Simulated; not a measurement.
## Molecular dynamics, with input and output: SnH₃BrCl₂ (part 1 of 4)

The run: molecular dynamics of SnH₃BrCl₂. Method and program: RHF/def2-mTZVP.

It belongs to a series of runs on one base structure; here: dynamics from the highest image of the converged band. Figures and captions count atoms from 1; the log counts them from 0 in places.

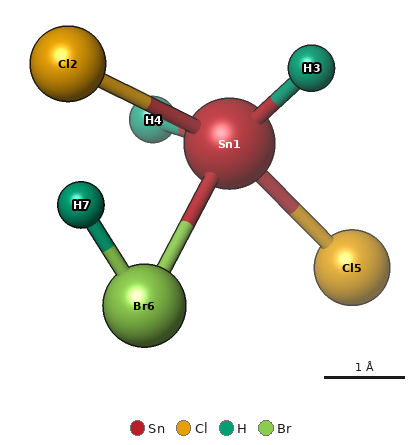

The starting structure (ball-and-stick view, seen at a tilt; atoms are numbered from 1 in the order of the input). Sticks mark near contacts. Bond lengths as drawn: Br–H 1.54 Å, Br–Sn 2.76 Å, Cl–Sn 2.38 to 2.73 Å and H–Sn 1.68 Å.

Input
```yaml
crystal:
  periodic: [false, false, false]
  atoms:
    - { symbol: Sn, position_ang: [0.022129, -0.230156, -0.053903] }
    - { symbol: Cl, position_ang: [1.014394, 0.387254, 2.41564] }
    - { symbol: H, position_ang: [1.511612, 0.233515, -0.667633] }
    - { symbol: H, position_ang: [-1.357326, 0.613407, 0.388191] }
    - { symbol: Cl, position_ang: [-0.815761, -1.525431, -1.868881] }
    - { symbol: Br, position_ang: [0.25061, -2.554194, 1.426002] }
    - { symbol: H, position_ang: [0.739644, -1.410598, 2.335385] }
basis:
  gaussian: { orbitals: def2-mTZVP }
hamiltonian:
  xc: hf
md:
  timestep: 0.5
  n_steps: 200
  ensemble: nve
  temperature: 300.0
  initial_velocities: maxwell_boltzmann
  seed: 9082
```

Command:
```bash
dft run input.yaml --threads 4 --pin off --max-ram 5120MiB --backend cpu --events-out ev --progress --plain --runs-dir out
```

What the program printed
```
Engine: dft, aarch64-unknown-linux-gnu
Functional definition: HF
  exchange = exact_x
  correlation = 0
1341 factors; integrals over basis functions are off by at most 3.8e-4 eV
mean field evaluation 1: about -100858.2291 eV, gradient 2.3e1 eV
mean field evaluation 2: about -100858.3325 eV, gradient 2.3e1 eV
mean field evaluation 4: about -100860.1277 eV, gradient 1.7e0 eV
mean field evaluation 8: about -100860.1483 eV, gradient 2.5e-4 eV
mean field -100860.14825784 eV, -3706.5420830117 hartree, gradient 2.8e-5 eV, S^2 0.000000; 0 other end points of the search recorded, 0 dependent functions left out
the calculation of the forces begins
reference -100860.14825784 eV, -3706.5420830117 hartree; 47, 47 occupied and 78, 78 virtual orbitals, 1341 factors
md step     0: t =     0.00 fs  T =   300.0 K  F+E_penalty+E_count = -100860.14825784 eV  E_kin = 0.193890 eV  conserved = -100859.95436784 eV  (35 SCF iters)
these checks for a lower state are left out or cut short: starts, cluster_reference, orbital_swaps, neighbouring_geometries, increment
1341 factors; integrals over basis functions are off by at most 3.8e-4 eV
mean field evaluation 16: about -100860.1478 eV, gradient 4.5e-3 eV
mean field -100860.14777568 eV, -3706.5420652925 hartree, gradient 5.0e-5 eV, S^2 0.000000; 0 other end points of the search recorded, 0 dependent functions left out
the calculation of the forces begins
reference -100860.14777568 eV, -3706.5420652925 hartree; 47, 47 occupied and 78, 78 virtual orbitals, 1341 factors
md step     1: t =     0.50 fs  T =   299.2 K  F+E_penalty+E_count = -100860.14777568 eV  E_kin = 0.193395 eV  conserved = -100859.95438018 eV  (35 SCF iters)
[... from here on the SCF iterations and repeated set-up lines of each step are left out, up to the last step ...]
md step     2: t =     1.00 fs  T =   296.8 K  F+E_penalty+E_count = -100860.14619045 eV  E_kin = 0.191806 eV  conserved = -100859.95438449 eV  (35 SCF iters)
md step     3: t =     1.50 fs  T =   292.6 K  F+E_penalty+E_count = -100860.14350156 eV  E_kin = 0.189121 eV  conserved = -100859.95438028 eV  (36 SCF iters)
md step     4: t =     2.00 fs  T =   287.0 K  F+E_penalty+E_count = -100860.13984392 eV  E_kin = 0.185476 eV  conserved = -100859.95436756 eV  (35 SCF iters)
md step     5: t =     2.50 fs  T =   280.3 K  F+E_penalty+E_count = -100860.13548399 eV  E_kin = 0.181137 eV  conserved = -100859.95434718 eV  (35 SCF iters)
md step     6: t =     3.00 fs  T =   273.1 K  F+E_penalty+E_count = -100860.13080308 eV  E_kin = 0.176482 eV  conserved = -100859.95432115 eV  (35 SCF iters)
md step     7: t =     3.50 fs  T =   266.1 K  F+E_penalty+E_count = -100860.12626391 eV  E_kin = 0.171971 eV  conserved = -100859.95429247 eV  (35 SCF iters)
md step     8: t =     4.00 fs  T =   260.1 K  F+E_penalty+E_count = -100860.12235842 eV  E_kin = 0.168093 eV  conserved = -100859.95426561 eV  (35 SCF iters)
md step     9: t =     4.50 fs  T =   255.7 K  F+E_penalty+E_count = -100860.11953641 eV  E_kin = 0.165291 eV  conserved = -100859.95424587 eV  (35 SCF iters)
md step    10: t =     5.00 fs  T =   253.6 K  F+E_penalty+E_count = -100860.11812386 eV  E_kin = 0.163886 eV  conserved = -100859.95423833 eV  (35 SCF iters)
md step    11: t =     5.50 fs  T =   253.8 K  F+E_penalty+E_count = -100860.11824703 eV  E_kin = 0.164001 eV  conserved = -100859.95424630 eV  (35 SCF iters)
md step    12: t =     6.00 fs  T =   256.1 K  F+E_penalty+E_count = -100860.11978486 eV  E_kin = 0.165515 eV  conserved = -100859.95427009 eV  (35 SCF iters)
md step    13: t =     6.50 fs  T =   260.0 K  F+E_penalty+E_count = -100860.12236840 eV  E_kin = 0.168062 eV  conserved = -100859.95430607 eV  (35 SCF iters)
md step    14: t =     7.00 fs  T =   264.7 K  F+E_penalty+E_count = -100860.12543742 eV  E_kin = 0.171090 eV  conserved = -100859.95434775 eV  (35 SCF iters)
md step    15: t =     7.50 fs  T =   269.2 K  F+E_penalty+E_count = -100860.12834382 eV  E_kin = 0.173957 eV  conserved = -100859.95438696 eV  (34 SCF iters)
md step    16: t =     8.00 fs  T =   272.4 K  F+E_penalty+E_count = -100860.13047955 eV  E_kin = 0.176064 eV  conserved = -100859.95441591 eV  (35 SCF iters)
md step    17: t =     8.50 fs  T =   273.8 K  F+E_penalty+E_count = -100860.13139756 eV  E_kin = 0.176969 eV  conserved = -100859.95442906 eV  (35 SCF iters)
md step    18: t =     9.00 fs  T =   273.1 K  F+E_penalty+E_count = -100860.13089830 eV  E_kin = 0.176474 eV  conserved = -100859.95442427 eV  (35 SCF iters)
md step    19: t =     9.50 fs  T =   270.3 K  F+E_penalty+E_count = -100860.12906545 eV  E_kin = 0.174663 eV  conserved = -100859.95440262 eV  (55 SCF iters)
md step    20: t =    10.00 fs  T =   265.9 K  F+E_penalty+E_count = -100860.12624957 eV  E_kin = 0.171882 eV  conserved = -100859.95436784 eV  (35 SCF iters)
md step    21: t =    10.50 fs  T =   261.0 K  F+E_penalty+E_count = -100860.12300891 eV  E_kin = 0.168683 eV  conserved = -100859.95432552 eV  (35 SCF iters)
md step    22: t =    11.00 fs  T =   256.4 K  F+E_penalty+E_count = -100860.12002171 eV  E_kin = 0.165740 eV  conserved = -100859.95428184 eV  (35 SCF iters)
md step    23: t =    11.50 fs  T =   253.4 K  F+E_penalty+E_count = -100860.11798699 eV  E_kin = 0.163744 eV  conserved = -100859.95424307 eV  (35 SCF iters)
md step    24: t =    12.00 fs  T =   252.7 K  F+E_penalty+E_count = -100860.11752561 eV  E_kin = 0.163311 eV  conserved = -100859.95421463 eV  (35 SCF iters)
md step    25: t =    12.50 fs  T =   255.1 K  F+E_penalty+E_count = -100860.11909262 eV  E_kin = 0.164892 eV  conserved = -100859.95420094 eV  (35 SCF iters)
md step    26: t =    13.00 fs  T =   261.0 K  F+E_penalty+E_count = -100860.12290670 eV  E_kin = 0.168702 eV  conserved = -100859.95420513 eV  (35 SCF iters)
md step    27: t =    13.50 fs  T =   270.3 K  F+E_penalty+E_count = -100860.12890244 eV  E_kin = 0.174674 eV  conserved = -100859.95422852 eV  (35 SCF iters)
md step    28: t =    14.00 fs  T =   282.3 K  F+E_penalty+E_count = -100860.13671171 eV  E_kin = 0.182441 eV  conserved = -100859.95427022 eV  (35 SCF iters)
md step    29: t =    14.50 fs  T =   296.1 K  F+E_penalty+E_count = -100860.14568158 eV  E_kin = 0.191355 eV  conserved = -100859.95432682 eV  (35 SCF iters)
md step    30: t =    15.00 fs  T =   310.3 K  F+E_penalty+E_count = -100860.15493582 eV  E_kin = 0.200545 eV  conserved = -100859.95439114 eV  (35 SCF iters)
md step    31: t =    15.50 fs  T =   323.4 K  F+E_penalty+E_count = -100860.16348897 eV  E_kin = 0.209036 eV  conserved = -100859.95445294 eV  (35 SCF iters)
md step    32: t =    16.00 fs  T =   334.1 K  F+E_penalty+E_count = -100860.17040989 eV  E_kin = 0.215910 eV  conserved = -100859.95449953 eV  (35 SCF iters)
md step    33: t =    16.50 fs  T =   341.2 K  F+E_penalty+E_count = -100860.17502039 eV  E_kin = 0.220502 eV  conserved = -100859.95451790 eV  (35 SCF iters)
md step    34: t =    17.00 fs  T =   344.4 K  F+E_penalty+E_count = -100860.17709267 eV  E_kin = 0.222594 eV  conserved = -100859.95449872 eV  (35 SCF iters)
md step    35: t =    17.50 fs  T =   344.3 K  F+E_penalty+E_count = -100860.17698566 eV  E_kin = 0.222545 eV  conserved = -100859.95444057 eV  (35 SCF iters)
md step    36: t =    18.00 fs  T =   342.4 K  F+E_penalty+E_count = -100860.17565310 eV  E_kin = 0.221299 eV  conserved = -100859.95435418 eV  (35 SCF iters)
md step    37: t =    18.50 fs  T =   340.7 K  F+E_penalty+E_count = -100860.17447073 eV  E_kin = 0.220209 eV  conserved = -100859.95426165 eV  (35 SCF iters)
md step    38: t =    19.00 fs  T =   341.5 K  F+E_penalty+E_count = -100860.17489095 eV  E_kin = 0.220700 eV  conserved = -100859.95419117 eV  (35 SCF iters)
md step    39: t =    19.50 fs  T =   346.3 K  F+E_penalty+E_count = -100860.17800970 eV  E_kin = 0.223842 eV  conserved = -100859.95416731 eV  (35 SCF iters)
md step    40: t =    20.00 fs  T =   355.9 K  F+E_penalty+E_count = -100860.18419577 eV  E_kin = 0.229995 eV  conserved = -100859.95420056 eV  (35 SCF iters)
md step    41: t =    20.50 fs  T =   369.3 K  F+E_penalty+E_count = -100860.19293446 eV  E_kin = 0.238652 eV  conserved = -100859.95428241 eV  (34 SCF iters)
md step    42: t =    21.00 fs  T =   384.6 K  F+E_penalty+E_count = -100860.20295901 eV  E_kin = 0.248570 eV  conserved = -100859.95438877 eV  (34 SCF iters)
md step    43: t =    21.50 fs  T =   399.4 K  F+E_penalty+E_count = -100860.21262116 eV  E_kin = 0.258132 eV  conserved = -100859.95448902 eV  (35 SCF iters)
md step    44: t =    22.00 fs  T =   411.3 K  F+E_penalty+E_count = -100860.22035965 eV  E_kin = 0.265802 eV  conserved = -100859.95455743 eV  (35 SCF iters)
md step    45: t =    22.50 fs  T =   418.6 K  F+E_penalty+E_count = -100860.22510167 eV  E_kin = 0.270522 eV  conserved = -100859.95458000 eV  (35 SCF iters)
md step    46: t =    23.00 fs  T =   420.8 K  F+E_penalty+E_count = -100860.22648696 eV  E_kin = 0.271931 eV  conserved = -100859.95455601 eV  (34 SCF iters)
md step    47: t =    23.50 fs  T =   418.4 K  F+E_penalty+E_count = -100860.22488652 eV  E_kin = 0.270391 eV  conserved = -100859.95449539 eV  (34 SCF iters)
md step    48: t =    24.00 fs  T =   412.9 K  F+E_penalty+E_count = -100860.22125390 eV  E_kin = 0.266840 eV  conserved = -100859.95441395 eV  (35 SCF iters)
md step    49: t =    24.50 fs  T =   406.2 K  F+E_penalty+E_count = -100860.21687980 eV  E_kin = 0.262551 eV  conserved = -100859.95432912 eV  (35 SCF iters)
md step    50: t =    25.00 fs  T =   400.5 K  F+E_penalty+E_count = -100860.21311801 eV  E_kin = 0.258862 eV  conserved = -100859.95425601 eV  (35 SCF iters)
md step    51: t =    25.50 fs  T =   397.5 K  F+E_penalty+E_count = -100860.21113689 eV  E_kin = 0.256930 eV  conserved = -100859.95420689 eV  (55 SCF iters)
md step    52: t =    26.00 fs  T =   398.5 K  F+E_penalty+E_count = -100860.21172349 eV  E_kin = 0.257534 eV  conserved = -100859.95418923 eV  (34 SCF iters)
md step    53: t =    26.50 fs  T =   403.8 K  F+E_penalty+E_count = -100860.21516092 eV  E_kin = 0.260955 eV  conserved = -100859.95420591 eV  (35 SCF iters)
md step    54: t =    27.00 fs  T =   413.0 K  F+E_penalty+E_count = -100860.22118520 eV  E_kin = 0.266931 eV  conserved = -100859.95425432 eV  (34 SCF iters)
md step    55: t =    27.50 fs  T =   425.0 K  F+E_penalty+E_count = -100860.22902933 eV  E_kin = 0.274703 eV  conserved = -100859.95432644 eV  (35 SCF iters)
md step    56: t =    28.00 fs  T =   438.1 K  F+E_penalty+E_count = -100860.23755642 eV  E_kin = 0.283148 eV  conserved = -100859.95440885 eV  (35 SCF iters)
md step    57: t =    28.50 fs  T =   450.2 K  F+E_penalty+E_count = -100860.24547740 eV  E_kin = 0.290993 eV  conserved = -100859.95448400 eV  (35 SCF iters)
md step    58: t =    29.00 fs  T =   459.7 K  F+E_penalty+E_count = -100860.25163166 eV  E_kin = 0.297099 eV  conserved = -100859.95453287 eV  (35 SCF iters)
md step    59: t =    29.50 fs  T =   465.3 K  F+E_penalty+E_count = -100860.25528433 eV  E_kin = 0.300744 eV  conserved = -100859.95453984 eV  (34 SCF iters)
md step    60: t =    30.00 fs  T =   467.1 K  F+E_penalty+E_count = -100860.25636427 eV  E_kin = 0.301866 eV  conserved = -100859.95449850 eV  (34 SCF iters)
md step    61: t =    30.50 fs  T =   465.9 K  F+E_penalty+E_count = -100860.25555310 eV  E_kin = 0.301136 eV  conserved = -100859.95441668 eV  (35 SCF iters)
md step    62: t =    31.00 fs  T =   463.9 K  F+E_penalty+E_count = -100860.25415328 eV  E_kin = 0.299836 eV  conserved = -100859.95431704 eV  (35 SCF iters)
md step    63: t =    31.50 fs  T =   463.4 K  F+E_penalty+E_count = -100860.25373098 eV  E_kin = 0.299500 eV  conserved = -100859.95423121 eV  (35 SCF iters)
md step    64: t =    32.00 fs  T =   466.4 K  F+E_penalty+E_count = -100860.25562798 eV  E_kin = 0.301440 eV  conserved = -100859.95418793 eV  (35 SCF iters)
md step    65: t =    32.50 fs  T =   474.0 K  F+E_penalty+E_count = -100860.26052094 eV  E_kin = 0.306320 eV  conserved = -100859.95420103 eV  (35 SCF iters)
md step    66: t =    33.00 fs  T =   485.8 K  F+E_penalty+E_count = -100860.26821037 eV  E_kin = 0.313947 eV  conserved = -100859.95426340 eV  (35 SCF iters)
md step    67: t =    33.50 fs  T =   500.4 K  F+E_penalty+E_count = -100860.27772789 eV  E_kin = 0.323377 eV  conserved = -100859.95435043 eV  (35 SCF iters)
md step    68: t =    34.00 fs  T =   515.7 K  F+E_penalty+E_count = -100860.28770661 eV  E_kin = 0.333274 eV  conserved = -100859.95443218 eV  (35 SCF iters)
md step    69: t =    34.50 fs  T =   529.7 K  F+E_penalty+E_count = -100860.29684456 eV  E_kin = 0.342360 eV  conserved = -100859.95448454 eV  (35 SCF iters)
md step    70: t =    35.00 fs  T =   541.2 K  F+E_penalty+E_count = -100860.30428270 eV  E_kin = 0.349786 eV  conserved = -100859.95449660 eV  (34 SCF iters)
md step    71: t =    35.50 fs  T =   549.8 K  F+E_penalty+E_count = -100860.30978494 eV  E_kin = 0.355314 eV  conserved = -100859.95447103 eV  (35 SCF iters)
md step    72: t =    36.00 fs  T =   555.9 K  F+E_penalty+E_count = -100860.31370864 eV  E_kin = 0.359289 eV  conserved = -100859.95441991 eV  (34 SCF iters)
md step    73: t =    36.50 fs  T =   560.8 K  F+E_penalty+E_count = -100860.31682516 eV  E_kin = 0.362466 eV  conserved = -100859.95435909 eV  (35 SCF iters)
md step    74: t =    37.00 fs  T =   565.9 K  F+E_penalty+E_count = -100860.32007482 eV  E_kin = 0.365771 eV  conserved = -100859.95430343 eV  (34 SCF iters)
md step    75: t =    37.50 fs  T =   572.6 K  F+E_penalty+E_count = -100860.32432880 eV  E_kin = 0.370064 eV  conserved = -100859.95426477 eV  (35 SCF iters)
md step    76: t =    38.00 fs  T =   581.7 K  F+E_penalty+E_count = -100860.33019958 eV  E_kin = 0.375949 eV  conserved = -100859.95425014 eV  (34 SCF iters)
md step    77: t =    38.50 fs  T =   593.6 K  F+E_penalty+E_count = -100860.33792102 eV  E_kin = 0.383658 eV  conserved = -100859.95426259 eV  (35 SCF iters)
md step    78: t =    39.00 fs  T =   608.1 K  F+E_penalty+E_count = -100860.34729826 eV  E_kin = 0.392997 eV  conserved = -100859.95430080 eV  (35 SCF iters)
md step    79: t =    39.50 fs  T =   624.1 K  F+E_penalty+E_count = -100860.35772783 eV  E_kin = 0.403368 eV  conserved = -100859.95435945 eV  (35 SCF iters)
md step    80: t =    40.00 fs  T =   640.3 K  F+E_penalty+E_count = -100860.36828608 eV  E_kin = 0.413857 eV  conserved = -100859.95442939 eV  (35 SCF iters)
md step    81: t =    40.50 fs  T =   655.1 K  F+E_penalty+E_count = -100860.37788370 eV  E_kin = 0.423387 eV  conserved = -100859.95449688 eV  (35 SCF iters)
md step    82: t =    41.00 fs  T =   666.8 K  F+E_penalty+E_count = -100860.38548284 eV  E_kin = 0.430936 eV  conserved = -100859.95454636 eV  (35 SCF iters)
md step    83: t =    41.50 fs  T =   674.3 K  F+E_penalty+E_count = -100860.39034804 eV  E_kin = 0.435786 eV  conserved = -100859.95456222 eV  (53 SCF iters)
md step    84: t =    42.00 fs  T =   677.3 K  F+E_penalty+E_count = -100860.39228548 eV  E_kin = 0.437751 eV  conserved = -100859.95453417 eV  (35 SCF iters)
md step    85: t =    42.50 fs  T =   676.7 K  F+E_penalty+E_count = -100860.39179321 eV  E_kin = 0.437330 eV  conserved = -100859.95446273 eV  (35 SCF iters)
md step    86: t =    43.00 fs  T =   674.1 K  F+E_penalty+E_count = -100860.39003945 eV  E_kin = 0.435677 eV  conserved = -100859.95436285 eV  (35 SCF iters)
md step    87: t =    43.50 fs  T =   672.1 K  F+E_penalty+E_count = -100860.38861794 eV  E_kin = 0.434355 eV  conserved = -100859.95426266 eV  (35 SCF iters)
md step    88: t =    44.00 fs  T =   672.9 K  F+E_penalty+E_count = -100860.38910697 eV  E_kin = 0.434912 eV  conserved = -100859.95419510 eV  (35 SCF iters)
md step    89: t =    44.50 fs  T =   678.3 K  F+E_penalty+E_count = -100860.39256103 eV  E_kin = 0.438376 eV  conserved = -100859.95418525 eV  (34 SCF iters)
md step    90: t =    45.00 fs  T =   688.4 K  F+E_penalty+E_count = -100860.39912841 eV  E_kin = 0.444889 eV  conserved = -100859.95423906 eV  (35 SCF iters)
md step    91: t =    45.50 fs  T =   701.9 K  F+E_penalty+E_count = -100860.40796247 eV  E_kin = 0.453623 eV  conserved = -100859.95433996 eV  (34 SCF iters)
md step    92: t =    46.00 fs  T =   716.4 K  F+E_penalty+E_count = -100860.41747468 eV  E_kin = 0.463019 eV  conserved = -100859.95445613 eV  (35 SCF iters)
md step    93: t =    46.50 fs  T =   729.2 K  F+E_penalty+E_count = -100860.42582491 eV  E_kin = 0.471272 eV  conserved = -100859.95455312 eV  (34 SCF iters)
md step    94: t =    47.00 fs  T =   737.8 K  F+E_penalty+E_count = -100860.43145604 eV  E_kin = 0.476850 eV  conserved = -100859.95460591 eV  (34 SCF iters)
md step    95: t =    47.50 fs  T =   741.0 K  F+E_penalty+E_count = -100860.43348960 eV  E_kin = 0.478885 eV  conserved = -100859.95460501 eV  (35 SCF iters)
md step    96: t =    48.00 fs  T =   738.6 K  F+E_penalty+E_count = -100860.43188592 eV  E_kin = 0.477330 eV  conserved = -100859.95455581 eV  (34 SCF iters)
md step    97: t =    48.50 fs  T =   731.7 K  F+E_penalty+E_count = -100860.42737282 eV  E_kin = 0.472899 eV  conserved = -100859.95447355 eV  (35 SCF iters)
md step    98: t =    49.00 fs  T =   722.3 K  F+E_penalty+E_count = -100860.42121234 eV  E_kin = 0.466834 eV  conserved = -100859.95437785 eV  (34 SCF iters)
md step    99: t =    49.50 fs  T =   712.7 K  F+E_penalty+E_count = -100860.41489311 eV  E_kin = 0.460605 eV  conserved = -100859.95428824 eV  (35 SCF iters)
md step   100: t =    50.00 fs  T =   704.9 K  F+E_penalty+E_count = -100860.40982195 eV  E_kin = 0.455601 eV  conserved = -100859.95422052 eV  (35 SCF iters)
md step   101: t =    50.50 fs  T =   700.7 K  F+E_penalty+E_count = -100860.40706640 eV  E_kin = 0.452881 eV  conserved = -100859.95418580 eV  (35 SCF iters)
md step   102: t =    51.00 fs  T =   700.9 K  F+E_penalty+E_count = -100860.40717437 eV  E_kin = 0.452985 eV  conserved = -100859.95418942 eV  (34 SCF iters)
md step   103: t =    51.50 fs  T =   705.3 K  F+E_penalty+E_count = -100860.41008629 eV  E_kin = 0.455855 eV  conserved = -100859.95423088 eV  (34 SCF iters)
md step   104: t =    52.00 fs  T =   713.0 K  F+E_penalty+E_count = -100860.41514580 eV  E_kin = 0.460842 eV  conserved = -100859.95430332 eV  (35 SCF iters)
md step   105: t =    52.50 fs  T =   722.3 K  F+E_penalty+E_count = -100860.42121239 eV  E_kin = 0.466818 eV  conserved = -100859.95439397 eV  (35 SCF iters)
md step   106: t =    53.00 fs  T =   730.9 K  F+E_penalty+E_count = -100860.42686993 eV  E_kin = 0.472385 eV  conserved = -100859.95448465 eV  (35 SCF iters)
```

Time and hardware: the run behind this (7 atoms in its input) took 4.7 min on 4 threads of Arm Neoverse V2, with a peak memory of 0.35 GiB. The host was shared with other jobs. The program was a development build.
